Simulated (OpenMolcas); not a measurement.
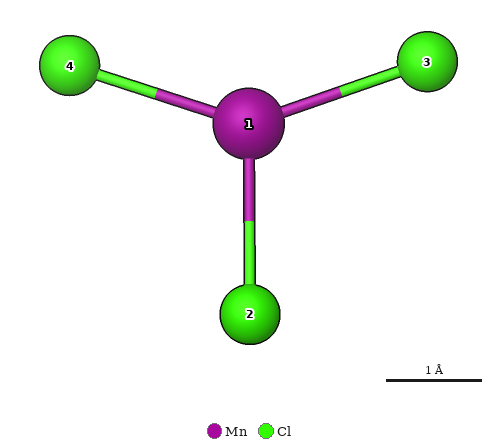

Fig. 1: The input geometry (ball-and-stick view, seen at a tilt; atoms are numbered from 1 in the order of the input). Sticks mark near contacts.

# Run report: MnCl3, single-point calculation (part 1 of 2)

The run: single-point calculation of MnCl3, multiplicity 5, SMILES [Cl][Mn]([Cl])[Cl]. Method and program: NEVPT2/ANO-R1, sfX2C (OpenMolcas 26.06).

The geometry comes from this level: GFN2-xTB.

**Input**
```
&gateway
 coord=mol.xyz
 basis=ANO-R1
 group=NoSym
 ricd

&seward

&rasscf
 fileorb=$CurrDir/step2.RasOrb
 spin=5
 nactel=8 0 0
 inactive=34
 ras2=7
 orblisting=Few
 orbappear=Compact

&caspt2
 sc-nevpt2
```

**File mol.xyz**
```
4

Mn    -0.186740     0.000810    -0.002080
Cl     1.839790    -0.017110     0.010850
Cl    -0.804920     1.893350    -0.014710
Cl    -0.848130    -1.877050     0.005940
```

Run as:
```bash
export MOLCAS_MEM=1860
pymolcas step12.input > step12.log
```

**Output**
```
--- Start Module: gateway ---

                                              &GATEWAY

                       available to each process: 1.9 GB of memory, 1 thread

++    Symmetry information:
      ---------------------

                    Character Table for C1

                             E
                    a        1  x, y, xy, Rz, z, xz, Ry, yz, Rx, I
--

++    Basis set information:
      ----------------------

      Basis set label: MN.ANO-R...5S3P3D1F.

      Electronic valence basis set:
      ------------------
      Associated Effective Charge  25.000000 au
      Associated Actual Charge     25.000000 au
      Nuclear Model: Finite nucleus - Gaussian distribution
        Gaussian exponent, Xi/bohr**(-2):  2.98814E+08

      Shell  nPrim  nBasis  Cartesian Spherical Contaminant
         s      20       5        X
         p      12       3        X
         d       9       3                 X
         f       5       1                 X

      Basis set label: CL.ANO-R...4S3P1D.

      Electronic valence basis set:
      ------------------
      Associated Effective Charge  17.000000 au
      Associated Actual Charge     17.000000 au
      Nuclear Model: Finite nucleus - Gaussian distribution
        Gaussian exponent, Xi/bohr**(-2):  3.84638E+08

      Shell  nPrim  nBasis  Cartesian Spherical Contaminant
         s      17       4        X
         p      11       3        X
         d       7       1                 X
--

++    Molecular structure info:
      -------------------------

                    ************************************************
                    **** Cartesian Coordinates / bohr, angstrom ****
                    ************************************************

     Center  Label                x              y              z                     x              y              z
        1      MN1             -0.352887       0.001531      -0.003931             -0.186740       0.000810      -0.002080
        2      CL2              3.476699      -0.032333       0.020504              1.839790      -0.017110       0.010850
        3      CL3             -1.521078       3.577913      -0.027798             -0.804920       1.893350      -0.014710
        4      CL4             -1.602733      -3.547110       0.011225             -0.848130      -1.877050       0.005940

                    ***************************************
                    *    InterNuclear Distances / bohr    *
                    ***************************************

               1 MN1           2 CL2           3 CL3           4 CL4
    1 MN1      0.000000
    2 CL2      3.829814        0.000000
    3 CL3      3.762413        6.165549        0.000000
    4 CL4      3.762339        6.176923        7.125598        0.000000

                    *******************************************
                    *    InterNuclear Distances / angstrom    *
                    *******************************************

               1 MN1           2 CL2           3 CL3           4 CL4
    1 MN1      0.000000
    2 CL2      2.026650        0.000000
    3 CL3      1.990983        3.262668        0.000000
    4 CL4      1.990944        3.268687        3.770704        0.000000
--

            Nuclear Potential Energy            471.11090446 au

--- Stop Module: gateway /rc=_RC_ALL_IS_WELL_ ---
--- Module gateway spent 2 seconds ---

--- Start Module: seward ---

                                              &SEWARD

                       available to each process: 1.9 GB of memory, 1 thread

               SEWARD will generate:
                  Multipole Moment integrals up to order  2
                  Kinetic Energy integrals
                  Nuclear Attraction integrals (finite nuclei - Gaussian type)
                  One-Electron Hamiltonian integrals
                  Velocity integrals
                  Relativistic X2C integrals
                  Orbital angular momentum around ( -0.0441   0.0002  -0.0005 )
                  Velocity quadrupole around ( -0.0441   0.0002  -0.0005 )
                  Atomic mean-field integrals
                  RI decomposed two-electron repulsion integrals stored Cholesky style
                   - acCD auxiliary basis
                   - CD Threshold:   1.00E-04

                   Integrals are discarded if absolute value <: 1.00E-14
                   Integral cutoff threshold is set to       <: 1.00E-16

            Nuclear Potential Energy            471.11090446 au

      Basis set specifications :
      Symmetry species         a
      Basis functions           90

--- Stop Module: seward /rc=_RC_ALL_IS_WELL_ ---
--- Module seward spent 4 seconds ---

--- Start Module: rasscf ---

                                              &RASSCF

                       available to each process: 1.9 GB of memory, 1 thread

      Header of the ONEINT file:
      --------------------------

      OrdInt status: non-squared

      Cartesian coordinates in angstrom:
      -----------------------------------------------------
      No.  Label        X            Y            Z
      -----------------------------------------------------
       1   MN1       -0.18674000   0.00081000  -0.00208000
       2   CL2        1.83979000  -0.01711000   0.01085000
       3   CL3       -0.80492000   1.89335000  -0.01471000
       4   CL4       -0.84813000  -1.87705000   0.00594000
      -----------------------------------------------------
      Nuclear repulsion energy =  471.11090446

++    Wave function specifications:
      -----------------------------

      Number of closed shell electrons          68
      Number of electrons in active shells       8
      Max number of holes in RAS1 space          0
      Max nr of electrons in RAS3 space          0
      Number of inactive orbitals               34
      Number of active orbitals                  7
      Number of secondary orbitals              49
      Spin quantum number                      2.0
      State symmetry                             1
--

++    Orbital specifications:
      -----------------------

      Symmetry species                           1
                                                 a
      Frozen orbitals                            0
      Inactive orbitals                         34
      Active orbitals                            7
      RAS1 orbitals                              0
      RAS2 orbitals                              7
      RAS3 orbitals                              0
      Secondary orbitals                        49
      Deleted orbitals                           0
      Number of basis functions                 90
--

++    CI expansion specifications:
      ----------------------------

      Number of CSFs                           140
      Number of determinants                   147
      Number of root(s) required                 1
      Root chosen for geometry opt.              1
      CI root used                               1

      highest root included in the CI            1
      max. size of the explicit Hamiltonian    140
--

++    Optimization specifications:
      ----------------------------

      RASSCF algorithm: LK RI/DF
      Maximum number of macro iterations       200
      Maximum number of SX iterations          100
      Threshold for RASSCF energy            1.000E-08
      Threshold for max MO rotation          1.000E-01
      Threshold for max BLB element          1.000E-04
      Level shift parameter                  5.000E-01
      Make Quasi-Newton update
--

      The MO-coefficients are taken from the file:
      step2.RasOrb
      Title: RASSCF average (pseudo-natural) orbitals

      Total molecular charge    0.00

      ************************************************************************************************************************
      *                                            Wave function control section                                             *
      ************************************************************************************************************************

                                         RASSCF iterations: Energy and convergence statistics
                                         ----------------------------------------------------

          iter iter root      energy       change     param      element    value   shift minimum  type update hh:mm:ss
 Nr of preliminary CI iterations:   1
      Total energies have been shifted. Add                -2000.00 au
        1   1   83    1  -540.21031494    0.00E+00   1.59E-01*  38  76 1 -3.17E-02*  0.27   0.00    SX    NO    0:00:00
        2   1   14    1  -540.22361634   -1.33E-02*  1.12E-01*  24  78 1 -2.83E-02*  0.27   0.00    SX    NO    0:00:00
        3   1   19    1  -540.22597399   -2.36E-03*  7.78E-02   24  78 1  1.75E-02*  0.27   0.00    SX    NO    0:00:00
        4   1   18    1  -540.22751506   -1.54E-03*  6.83E-02   22  82 1 -5.55E-03*  0.27   0.00    SX    NO    0:00:00
        5   1   13    1  -540.22807249   -5.57E-04*  1.72E-01*  24  78 1  6.85E-03*  0.27   2.50    QN   YES    0:00:00
        6   1   13    1  -540.22891952   -8.47E-04*  5.63E-02   30  40 1  2.91E-03*  0.28   1.13    QN   YES    0:00:00
        7   1   12    1  -540.22907498   -1.55E-04*  7.04E-02   24  78 1  3.56E-03*  0.27   2.50    LS   YES    0:00:00
        8   1   13    1  -540.22912378   -4.88E-05* -2.28E-02   28  70 1 -2.68E-03*  0.27   0.81    QN   YES    0:00:00
        9   1   13    1  -540.22921769   -9.39E-05* -2.29E-02   24  78 1  2.82E-03*  0.27   1.85    QN   YES    0:00:00
       10   1   13    1  -540.22927176   -5.41E-05*  4.87E-03   28  70 1  6.84E-04*  0.27   1.12    QN   YES    0:00:00
       11   1   12    1  -540.22928245   -1.07E-05*  6.71E-03   30  68 1 -4.63E-04*  0.27   2.41    LS   YES    0:00:00
       12   1   11    1  -540.22928687   -4.42E-06*  3.35E-03   24  78 1 -1.49E-03*  0.27   0.87    QN   YES    0:00:00
       13   1   11    1  -540.22929215   -5.27E-06*  4.95E-03   24  78 1 -7.85E-04*  0.27   2.50    LS   YES    0:00:00
       14   1   11    1  -540.22929413   -1.99E-06*  2.18E-03   22  40 1 -3.13E-04*  0.27   0.79    QN   YES    0:00:00
       15   1   10    1  -540.22929596   -1.83E-06*  1.43E-03   29  41 1 -2.18E-04*  0.27   1.66    LS   YES    0:00:00
       16   1    9    1  -540.22929636   -4.05E-07*  9.19E-04   29  41 1 -2.38E-04*  0.27   1.16    QN   YES    0:00:00
       17   1    9    1  -540.22929666   -2.98E-07*  7.09E-04   29  41 1 -1.18E-04*  0.27   1.42    QN   YES    0:00:00
       18   1    8    1  -540.22929674   -7.63E-08* -1.52E-04   22  82 1  4.88E-05   0.27   1.16    QN   YES    0:00:00
       19   1    7    1  -540.22929674   -8.06E-09  -8.92E-05   22  82 1  2.75E-05   0.27   1.36    QN   YES    0:00:00
      Convergence after 19 iterations
       20   1    7    1  -540.22929675   -2.96E-09  -8.92E-05   29  48 1 -5.63E-06   0.27   1.36    QN   YES    0:00:00

      ************************************************************************************************************************
                                                      Wave function printout:
                       occupation of active orbitals, and spin coupling of open shells (u,d: Spin up or down)
      ************************************************************************************************************************

      Note: transformation to natural orbitals
      has been made, which may change the order of the CSFs.

      printout of CI-coefficients larger than  0.05 for root  1
      energy=   -2540.229297
      conf/sym  1111111     Coeff  Weight
             1  22uuuu0  -0.96252 0.92645
            24  u2duuuu  -0.12391 0.01535
            29  u2uduuu   0.06835 0.00467
            51  u2uuduu  -0.05069 0.00257
            54  u2uuuud   0.11539 0.01332
            94  uduuu2u  -0.06088 0.00371
            98  02uuuu2   0.16091 0.02589
           124  uuuuu2d  -0.05685 0.00323

      Natural orbitals and occupation numbers for root  1
      sym 1:   1.899237   1.988799   1.000087   1.000005   1.000009   1.010784   0.101080

      ************************************************************************************************************************
      *                                                    Final results                                                     *
      ************************************************************************************************************************

++    Final optimization conditions:
      ------------------------------

      Average CI energy                           -2540.22929675
      RASSCF energy for state  1                  -2540.22929675
      Super-CI energy                                -0.00000000
      RASSCF energy change                           -0.00000000
      Max change in MO coefficients               6.555E-05
      Max non-diagonal density matrix element    -8.923E-05
      Maximum BLB matrix element                 -5.627E-06
      (orbital pair  29,  48 in symmetry   1)
      Norm of electronic gradient            2.619E-05
--

      Final state energy(ies):
      ------------------------

::    RASSCF root number  1 Total energy:  -2540.22929675

++    Molecular orbitals:
      -------------------

      Pseudonatural active orbitals and approximate occupation numbers

      MOLECULAR ORBITALS FOR SYMMETRY SPECIES 1: a
```

The OpenMolcas run behind this (4 atoms in its input) took 15 s of wall time on one thread of Arm Neoverse V2. The host was shared with other jobs.
